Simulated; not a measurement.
# Mg2NiS3: what a guessed cell relaxes into

The task: take a trial cell of Mg2NiS3 to zero force and stress.

Method: DFT PBE, scalar-relativistic, plane waves, PAW.

### 1 The system as given

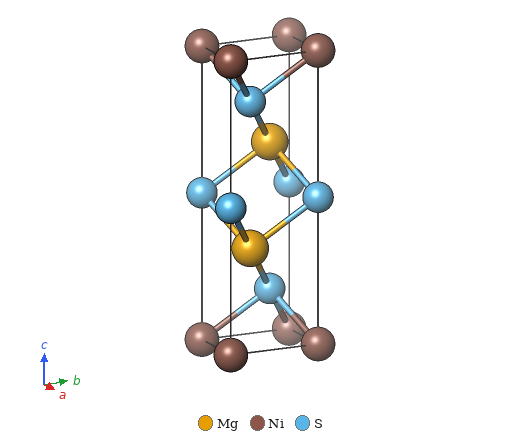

Start, viewed slightly off an axis; magnesium amber, nickel brown, sulfur blue. Atoms on the faces are drawn again on the opposite ones.

Structure file:

```
Mg Ni S
1.0
     3.78325    0.00000    0.00000
    -1.89163    3.27639    0.00000
     0.00000    0.00000    9.26703
Mg Ni S
2 1 3
Direct
  0.33333 0.66667 0.66667
  0.66667 0.33333 0.33333
  0.00000 0.00000 0.00000
  0.00000 0.00000 0.50000
  0.33333 0.66667 0.16667
  0.66667 0.33333 0.83333
```

The start is an ordering of an alloy on its end members' structure types: elements ordered on the sites of the MgS type, Ni/Mg on Mg (P-3m1, No. 164).

### 2 Probe: one point on a coarse mesh

Input file input.yaml:

```yaml
crystal:
  lattice:
    - [3.78325103, 0.0, 0.0]
    - [-1.89162551, 3.2763915, 0.0]
    - [0.0, 0.0, 9.26703459]
  atoms:
    - { symbol: Mg, position: [0.33333333, 0.66666667, 0.66666667] }
    - { symbol: Mg, position: [0.66666667, 0.33333333, 0.33333333] }
    - { symbol: Ni, position: [0.0, 0.0, 0.0], spin: 2.0 }
    - { symbol: S, position: [0.0, 0.0, 0.5] }
    - { symbol: S, position: [0.33333333, 0.66666667, 0.16666667] }
    - { symbol: S, position: [0.66666667, 0.33333333, 0.83333333] }
basis:
  ecutwfc: 420
kpoints:
  mp_grid: { grid: [6, 6, 2] }
hamiltonian:
  xc: pbe
scf:
  occupations: { method: gaussian, width: 0.1 }
  lower_state_search: "off"
output:
  forces: true
  stress: true
  eigenvalues: true
  populations: true
magnetization:
  spin_polarized: true
```

Started as:

```bash
$ dft run input.yaml --threads 1 --pin off --max-ram 2560MiB --backend cpu --events-out ev --progress --plain --runs-dir out
```

Output, cut to the lines that bear on the results:

```text
Warning: RAYON_NUM_THREADS=1 ignored (pool sized by the plan → 1); use --threads N
[...]
Pseudopotentials: kind: paw
Pseudopotential: Mg, paw, valence charge 10, recommended cutoff 420 eV (normal), Mg.paw
Pseudopotential: Ni, paw, valence charge 18, recommended cutoff 420 eV (normal), Ni.paw
Pseudopotential: S, paw, valence charge 6, recommended cutoff 420 eV (normal), S.paw
Functional definition: PBE
[...]
Crystal: 6 atoms, lattice volume = 114.869 Å³
Basis set: ecut = 420 eV, 2227 PW (Γ), exchange–correlation on 54×54×128 points (8 copies of the dense FFT grid, shifted against one another)
Bands: 35, of which v1, the nominal top of the filled ones, is band 28 counted from 1 (27 counted from 0)
Symmetry: 12 space group operations
[...]
  atom   3  Ni     0.00000000     0.00000000     0.00000000
  atom   4  S      0.00000000    -0.00000000     0.00000000
  atom   5  S     -0.00000000     0.00000000    -0.83679924
  atom   6  S      0.00000000    -0.00000000     0.83679924
[...]
--- Stress (GPa, compression-positive) ---
       -7.884589      -0.000000      -0.000000
       -0.000000      -7.884589       0.000000
       -0.000000       0.000000      -8.799236
  P = ⅓ Tr σ = -8.1895 GPa (-81.895 kbar)
--- Band table (eV; the first three rows and the last of 28) ---
[...]
--- Löwdin populations: 6 sites ---
  site symbol       q [e]    m [muB]
     0     Mg      8.5702     0.0113
     1     Mg      8.5702     0.0113
     2     Ni     17.1559     1.3622
     3      S      7.2696     0.0390
     4      S      7.0011     0.2808
     5      S      7.0011     0.2808
  spilling = 0.007712 (of n_electrons = 56.000000)
```

Wall time 7 s (1 thread of Intel Xeon Platinum 8488C (Sapphire Rapids), shared host); peak memory 0.47 GiB.

Site by site:

```tsv
atom	moment in the atom's sphere (μB)	Löwdin electrons
Mg1	0.02	8.57
Mg2	0.02	8.57
Ni3	1.41	17.16
S4	0.03	7.27
S5	0.20	7.00
S6	0.20	7.00
```

The Löwdin counts miss 0.43 of the 56 electrons, which the atomic orbitals do not span, so they are no charges.

From the probe: pressure -8.2 GPa, largest force 0.84 eV/Å, gap on this mesh 0.53 eV. A cheap, loose relaxation comes first.

### 3 Rough relaxation on the coarse mesh

Edit input.yaml of step 2 so:

```diff
@@ -28 +28,6 @@
   spin_polarized: true
+relax:
+  adjacent_minimum: "off"
+  f_tol: 0.04
+  max_steps: 70
+  cell: { stress_tol: 0.4 }
```

Started as:

```bash
$ dft run input.yaml --threads 1 --pin off --max-ram 2560MiB --backend cpu --events-out ev --progress --plain --runs-dir out
```

Output:

```text
Warning: RAYON_NUM_THREADS=1 ignored (pool sized by the plan → 1); use --threads N
Engine: dft, x86_64-unknown-linux-gnu
[... 5 set-up lines as earlier in the session ...]
  parameter kappa = 0.804
  parameter beta = 0.06672455060314922
  exchange = pbe_x(kappa = kappa, mu = beta*pi^2/3)
  correlation = pbe_c(beta = beta)
Crystal: 6 atoms, lattice volume = 114.869 Å³
Basis set: ecut = 420 eV, 2227 PW (Γ), exchange–correlation on 54×54×128 points (8 copies of the dense FFT grid, shifted against one another)
Bands: 35, of which v1, the nominal top of the filled ones, is band 28 counted from 1 (27 counted from 0)
[... 1 set-up line as earlier in the session ...]
Space group: P-3m1 (ITA 164), of the structure as read, at distance tolerance 4.9e-5 Å
Magnetic group: BNS 164.85 (UNI 1315), of the structure as read, at distance tolerance 4.9e-5 Å
k-points: 14 of 72
Non-local potential: Mg, projectors of the file, l = 0: 3, l = 1: 2, l = 2: 1
Non-local potential: Ni, projectors of the file, l = 0: 3, l = 1: 2, l = 2: 3, l = 3: 1
Non-local potential: S, projectors of the file, l = 0: 2, l = 1: 2, l = 2: 2
PAW form: soft (Blöchl's): semilocal exchange-correlation on the pseudo side does not see the compensation charge
PAW one-centre angular grid: Mg, 110 points (default); XC on 64 Gauss nodes
PAW one-centre angular grid: Ni, 590 points (default); XC on 64 Gauss nodes
PAW one-centre angular grid: S, 110 points (default); XC on 64 Gauss nodes
Initial density: superposition of atomic densities (chi_scale 0.1, normalization cell, long waves kept (reshape's long-wave potential 0.65 eV rms))
Starting moments: Σ|m| = 2 μB on 1 of 6 sites
Initial wavefunctions: pseudopotential atomic-orbital guess
Functional: x = pbe(κ = 0.804, μ = 0.2195149727645171), c = pbe(β = 0.06672455060314922)
SCF iter   1: F=—  HF=-12399.209277 eV  |F-HF|=—  |Δ(HF+E_count)|=         —  Δρ=9.60e-2 (↑2.03e-2 ↓9.60e-2)  dr2=8.73e0  dr2_m=2.37e0  M=1.272 μB ∫|m|=1.296 μB  β_m=0.30  ethr=3.10e-3  ⟨swp⟩=6.1  Hψ=3808  notcnv=0
preconditioner: auto → Kerker (q_TF=auto, 2.420 Å⁻¹)  [metal: Δε(μ)=0.039 eV  Ē_g=8.436 eV  σ=0.100 eV  W_gap=0.21  n_scr=36 (ndim 8)  ℏωp=19.6 eV  f_vac=0.000  D(μ)=4.95/eV (n_scr^D=38)]
spin=Collinear: Kerker preconditioning applied to the charge; magnetization (m = ρ↑ − ρ↓) channel mixes plain (no charge-response kernel on spin).
SCF iter   2: F=—  HF=-12399.004047 eV  |F-HF|=—  |Δ(HF+E_count)|=   2.05e-1  Δρ=3.48e-2 (↑3.38e-2 ↓3.48e-2)  dr2=5.76e0  dr2_m=2.73e-1  M=2.000 μB ∫|m|=2.042 μB  β_m=0.30  ethr=3.10e-3  ⟨swp⟩=2.5  Hψ=2157  notcnv=0  defer=47
preconditioner: auto → Resta (q_TF=auto, 2.420 Å⁻¹)  ε∞=6.7  [insulator: Δε(μ)=0.179 eV  Ē_g=8.173 eV  σ=0.100 eV  W_gap=0.79  n_scr=36 (ndim 8)  ℏωp=19.6 eV  f_vac=0.000  D(μ)=2.23/eV (n_scr^D=4)  ε∞_Penn≈6.7]
spin=Collinear: Resta preconditioning applied to the charge; magnetization (m = ρ↑ − ρ↓) channel mixes plain (no charge-response kernel on spin).
SCF iter   3: F=—  HF=-12398.558629 eV  |F-HF|=—  |Δ(HF+E_count)|=   4.45e-1  Δρ=2.70e-2 (↑1.95e-2 ↓2.70e-2)  dr2=1.36e0  dr2_m=3.61e-1  M=2.000 μB ∫|m|=2.034 μB  β_m=0.30  ethr=3.10e-3  ⟨swp⟩=2.3  Hψ=1548  notcnv=0  defer=43
Mixer restart at iter 3: flushing history
spin-set hold released at iteration 3 (the charge has settled, or the pull on large starting moments outlasts its swing): the magnetisation degrees of freedom join the quasi-Newton model from the next iteration; the mixer history was flushed
SCF iter   4: F=—  HF=-12398.530863 eV  |F-HF|=—  |Δ(HF+E_count)|=   2.78e-2  Δρ=2.42e-2 (↑1.31e-2 ↓2.42e-2)  dr2=5.96e-1  dr2_m=2.67e-1  M=1.999 μB ∫|m|=2.035 μB  β_m=0.65  ethr=2.43e-3  ⟨swp⟩=2.0  Hψ=1293  notcnv=0  defer=47
SCF iter   5: F=—  HF=-12398.910846 eV  |F-HF|=—  |Δ(HF+E_count)|=   3.80e-1  Δρ=3.75e-2 (↑1.75e-2 ↓3.75e-2)  dr2=2.70e0  dr2_m=1.20e-1  M=2.000 μB ∫|m|=2.063 μB  β_m=0.43  ethr=1.06e-3  ⟨swp⟩=3.1  Hψ=1979  notcnv=0  defer=51  recentre
SCF iter   6: F=—  HF=-12398.548074 eV  |F-HF|=—  |Δ(HF+E_count)|=   3.63e-1  Δρ=1.72e-3 (↑1.66e-3 ↓1.72e-3)  dr2=1.70e-2  dr2_m=4.54e-4  M=2.000 μB ∫|m|=2.056 μB  β_m=0.55  ethr=1.06e-3  ⟨swp⟩=2.9  Hψ=2115  notcnv=0  defer=55
SCF iter   7: F=—  HF=-12398.548562 eV  |F-HF|=—  |Δ(HF+E_count)|=   4.88e-4  Δρ=9.87e-4 (↑8.95e-4 ↓9.87e-4)  dr2=6.08e-3  dr2_m=2.33e-5  M=2.000 μB ∫|m|=2.059 μB  β_m=0.72  ethr=3.04e-5  ⟨swp⟩=2.7  Hψ=1572  notcnv=0  defer=51
SCF iter   8: F=—  HF=-12398.548629 eV  |F-HF|=—  |Δ(HF+E_count)|=   6.66e-5  Δρ=5.01e-4 (↑2.64e-4 ↓5.01e-4)  dr2=6.91e-4  dr2_m=2.55e-5  M=2.000 μB ∫|m|=2.062 μB  β_m=0.86  ethr=1.09e-5  ⟨swp⟩=2.0  Hψ=1309  notcnv=0  defer=51
SCF iter   9: F=—  HF=-12398.548602 eV  |F-HF|=—  |Δ(HF+E_count)|=   2.70e-5  Δρ=7.70e-5 (↑5.38e-5 ↓7.70e-5)  dr2=1.91e-5  dr2_m=1.74e-6  M=2.000 μB ∫|m|=2.062 μB  β_m=0.91  ethr=1.23e-6  ⟨swp⟩=2.1  Hψ=1257  notcnv=0  defer=51
SCF iter  10: F=—  HF=-12398.548622 eV  |F-HF|=—  |Δ(HF+E_count)|=   2.04e-5  Δρ=6.12e-5 (↑1.66e-5 ↓6.12e-5)  dr2=6.00e-6  dr2_m=1.20e-6  M=2.000 μB ∫|m|=2.061 μB  β_m=0.96  ethr=3.41e-8  ⟨swp⟩=2.1  Hψ=1534  notcnv=0  defer=51
SCF iter  11: F=—  HF=-12398.548622 eV  |F-HF|=—  |Δ(HF+E_count)|=   3.86e-7  Δρ=3.63e-5 (↑6.17e-6 ↓3.63e-5)  dr2=2.08e-6  dr2_m=2.66e-7  M=2.000 μB ∫|m|=2.061 μB  β_m=0.96  ethr=1.07e-8  ⟨swp⟩=2.0  Hψ=1439  notcnv=0  defer=51
SCF iter  12: F=—  HF=-12398.548622 eV  |F-HF|=—  |Δ(HF+E_count)|=   1.42e-7  Δρ=1.07e-5 (↑1.51e-6 ↓1.07e-5)  dr2=1.32e-7  dr2_m=3.09e-8  M=2.000 μB ∫|m|=2.061 μB  β_m=0.98  ethr=3.72e-9  ⟨swp⟩=2.0  Hψ=1107  notcnv=0  defer=51
SCF iter  13: F=-12398.548622 eV  HF=-12398.548622 eV  |F-HF|=5.33e-8  |Δ(HF+E_count)|=  5.49e-10  Δρ=6.19e-6 (↑1.89e-6 ↓6.19e-6)  dr2=5.60e-8  dr2_m=5.43e-9  M=2.000 μB ∫|m|=2.061 μB  ethr=1.79e-10  ⟨swp⟩=9.8  Hψ=3906  notcnv=0
SCF 1 converged in 13 iterations: F = -12398.548622 eV  dr2 = 5.60e-8
relax step   1: F+E_penalty+E_count = -12398.54862228 eV  Δ(F+E_penalty+E_count) = +0.000e0 eV  max|allowed force component| = 8.368e-1 eV/Å  Δτ_max = 0.0000 Å  P = -8.189 GPa  Ω = 114.869 Å³  (13 SCF iters, dr2 threshold 1.00e-7 eV, accepted)
[... 21 lines left out ...]
relax step   2: F+E_penalty+E_count = -12399.15370179 eV  Δ(F+E_penalty+E_count) = -6.051e-1 eV  max|allowed force component| = 1.840e-1 eV/Å  Δτ_max = 0.1599 Å  P = -1.586 GPa  Ω = 101.767 Å³  energy of the carried Pulay correction = +1.234e-3 eV  (10 SCF iters, dr2 threshold 6.00e-7 eV, accepted)
[... 13 lines left out ...]
relax step   3: F+E_penalty+E_count = -12399.16250871 eV  Δ(F+E_penalty+E_count) = -8.807e-3 eV  max|allowed force component| = 1.697e-1 eV/Å  Δτ_max = 0.0345 Å  P = +0.878 GPa  Ω = 98.720 Å³  energy of the carried Pulay correction = +1.543e-3 eV  (7 SCF iters, dr2 threshold 6.00e-7 eV, accepted)
[... 13 lines left out ...]
relax step   4: F+E_penalty+E_count = -12399.16801377 eV  Δ(F+E_penalty+E_count) = -5.505e-3 eV  max|allowed force component| = 1.382e-2 eV/Å  Δτ_max = 0.0189 Å  P = +0.003 GPa  Ω = 99.749 Å³  energy of the carried Pulay correction = +1.437e-3 eV  (7 SCF iters, dr2 threshold 6.00e-7 eV, accepted)
[... 12 lines left out ...]
relax step   5: F+E_penalty+E_count = -12399.16617267 eV  Δ(F+E_penalty+E_count) = +1.841e-3 eV  max|allowed force component| = 1.381e-2 eV/Å  Δτ_max = 0.0000 Å  P = +0.011 GPa  Ω = 99.749 Å³  stress off target by 4.95e-2 GPa  SCF on the basis re-selected at this cell (its energy is not comparable with the rows above)  (6 SCF iters)
basis re-selected at this cell: Δ(F+E_penalty+E_count) = +1.841e-3 eV, ΔP = +0.008 GPa vs the last step (what re-selecting the basis moved, of the pressure what is left beyond the Pulay correction that the steps carried, after the strain that the cell walked since its last selection, with what the two solves' SCF thresholds leave and, on support functions, any second-order correction that the steps lacked; it is no measure of the basis error at this ecutwfc). The dense FFT grid was sized anew with the basis: this SCF ran on 25×25×60 points, the steps before it on 27×27×64, so part of this shift can come from that change (see relax.cell in the input reference). This SCF's stress stands 4.95e-2 GPa from its target on what of the cell is left free (relax.cell.stress_tol is 4.00e-1 GPa) and its largest allowed force component is 1.38e-2 eV/Å (relax.f_tol is 4.00e-2 eV/Å): within both
SCF converged after 6 iterations
Magnetization: 1.9991 μB (28.9995 up, 27.0005 down)
Absolute magnetization: 2.0597 μB (∫|ρ↑−ρ↓|, with the PAW one-centre terms)
Spin contamination: 0.0047 ħ² per cell (⟨S²⟩ above its minimum at these occupations)
Per-site moments (μB) at R_I (Å): [(0.025327501189009675, 1.0685255563580256), (0.025327501189009515, 1.0685255563580258), (1.3188965017967813, 1.0166131003731371), (0.028205186274827952, 1.0685255563580256), (0.200951620885886, 1.0166131003731371), (0.2009516208858859, 1.0166131003731376)]
Free energy (F): -12399.166173 eV
Harris-Foulkes:  -12399.166173 eV  (|F-HF|=3.04e-10)
Internal energy: -12399.165982 eV  (E = F + TS)
E sigma→0 (E₀):  -12399.166077 eV
Entropy (-TS):   -0.000191 eV (-0.032 meV/atom)
Fermi energy:    8.676960 eV
--- Per-component energies (eV) ---
  E_band       = -1074.757769
  E_kinetic    = 756.173436
  E_local      = -8670.039585  (includes V_loc(G=0)·N_el)
  E_nonlocal   = 917.178500
  E_hartree    = 3487.206624
  E_xc         = -435.360620
  E_vxc        = -448.187327  (∫ρ·V_xc dr)
  E_paw        = -4020.345954  (= ΣΔE_a)
  E_vpaw       = -604.298394  (= ΣTr[D̂ρ^β])
  E_aug_tail   = 0.000535  (compensation charges beyond the density's cutoff)
  E_ewald      = -4433.978918
  E_smearing   = -0.000191  (= −TS)
  E_closure    = -0.000000  (closes the sum)
  Σ components = -12399.166173   (vs F -12399.166173, Δ=0.00e0)
--- Forces (eV/Å), atoms counted from 1 ---
  atom   1  Mg    -0.00000000     0.00000000    -0.01380610
  atom   2  Mg     0.00000000    -0.00000000     0.01380610
  atom   3  Ni     0.00000000    -0.00000000     0.00000000
  atom   4  S      0.00000000    -0.00000000     0.00000000
  atom   5  S     -0.00000000    -0.00000000     0.00675056
  atom   6  S      0.00000000     0.00000000    -0.00675056
  max |Σ_I F_I| component: 1.16e-18 eV/Å
--- Stress (GPa, compression-positive) ---
        0.041545      -0.000000       0.000000
       -0.000000       0.041545      -0.000000
        0.000000      -0.000000      -0.049493
  P = ⅓ Tr σ = 0.0112 GPa (0.112 kbar)
--- Band table (eV; the first three rows and the last of 28) ---
  k-point 0 ↑: bands = ["-95.6666", "-67.2296", "-67.2295", "-56.0578", "-56.0443", "-56.0443", "-33.9868", "-33.9836", "-33.9825", "-33.9825", "-33.9821", "-33.9821", "-5.5644", "-4.5298", "-4.3284", "3.2106", "3.5957", "4.4516", "4.4516", "6.2049", "6.2049", "6.6764", "7.1035", "7.1035", "7.5096", "7.5096", "7.6297", "8.4825", "8.4825", "11.5006", "12.4938", "12.6554", "14.8039", "14.8039", "15.2246"]
[... 3 lines left out ...]
--- Relaxed structure (4 steps of the walk, 4 accepted, 1 SCFs on fresh bases) ---
  F+E_penalty+E_count = -12399.16617267 eV   max|allowed force component| = 1.381e-2 eV/Å   (the final SCF, on the basis selected at the relaxed cell)
  cell:  # Å, volume = 99.7486 Å³
    - [3.6257506212424233, -2.766573100333446e-9, -1.3465811895643984e-17]
    - [-1.812875308225289, 3.1399921471664354, 2.6931623791287995e-17]
    - [-3.298436806903655e-17, 5.71306014517968e-17, 8.761539896807028]
  atoms:
    - { symbol: Mg, position: [0.3333333333333335, 0.6666666666666669, 0.674143826069238] }
    - { symbol: Mg, position: [0.6666666666666667, 0.3333333333333333, 0.32585617393076194] }
    - { symbol: Ni, position: [7.245149582085806e-34, 1.0788954613097054e-33, 5.069808867632437e-19] }
    - { symbol: S, position: [2.1238902709063107e-33, -1.5407439555097887e-33, 0.5] }
    - { symbol: S, position: [0.3333333333333335, 0.6666666666666669, 0.14845559877188083] }
    - { symbol: S, position: [0.6666666666666667, 0.3333333333333333, 0.851544401228119] }
--- Löwdin populations: 6 sites ---
  site symbol       q [e]    m [muB]
     0     Mg      8.5605     0.0187
     1     Mg      8.5605     0.0187
     2     Ni     17.2081     1.2559
     3      S      7.2858     0.0358
     4      S      6.9533     0.3209
     5      S      6.9533     0.3209
  spilling = 0.008544 (of n_electrons = 56.000000)
```

Run time: 28 s. Hardware: 1 thread of Intel Xeon Platinum 8488C (Sapphire Rapids), shared host; peak memory 0.51 GiB.

Relaxation path:

```
step  E - E(step 1) (eV/cell)  largest force component (eV/Å)  pressure (GPa)  volume (Å³)
   1                   0.0000                          0.8368           -8.19       114.87
   2                  -0.6051                          0.1840           -1.59       101.77
   3                  -0.6139                          0.1697            0.88        98.72
   4                  -0.6194                          0.0138            0.00        99.75
   5                  -0.6176                          0.0138            0.01        99.75
```

Step 1 is the start. Step 5 repeats the geometry before it on a plane-wave basis chosen anew for that cell, so its energy need not be comparable with the rows above.

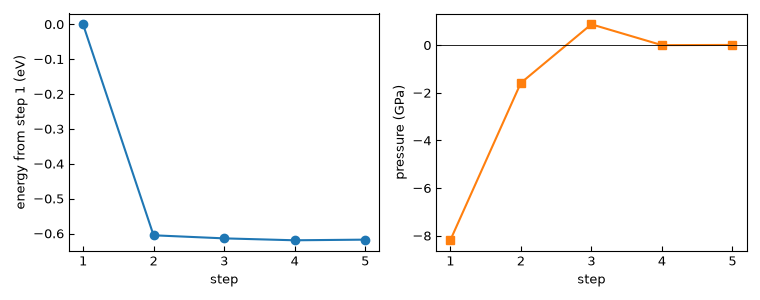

Energy and pressure along the relaxation.

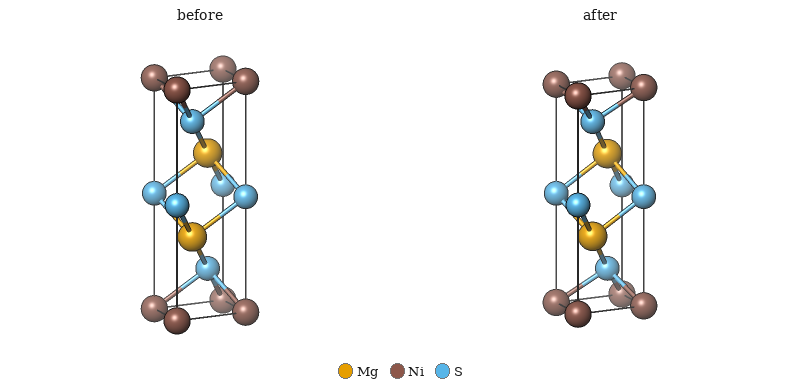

The structure before (left) and after (right) the relaxation, drawn at the same scale.

|  | before | after | change |
| --- | --- | --- | --- |
| a (Å) | 3.783 | 3.626 | -4.2 % |
| b (Å) | 3.783 | 3.626 | -4.2 % |
| c (Å) | 9.267 | 8.762 | -5.5 % |
| volume (Å³/atom) | 19.14 | 16.62 | -13.2 % |
| shortest distance (Å) | 2.675 | 2.465 | -7.9 % |
| space group (0.01 Å) | P-3m1 | P-3m1 | same |

The run keeps the 12 symmetry operations of the start, so it could not have lowered the symmetry.

By site:

```tsv
atom	moment in the atom's sphere (μB)	Löwdin electrons
Mg1	0.03	8.56
Mg2	0.03	8.56
Ni3	1.32	17.21
S4	0.03	7.29
S5	0.20	6.95
S6	0.20	6.95
```

The Löwdin counts miss 0.48 of the 56 electrons, which the atomic orbitals do not span, so they are no charges.

(Continued in part 2 of 3.)
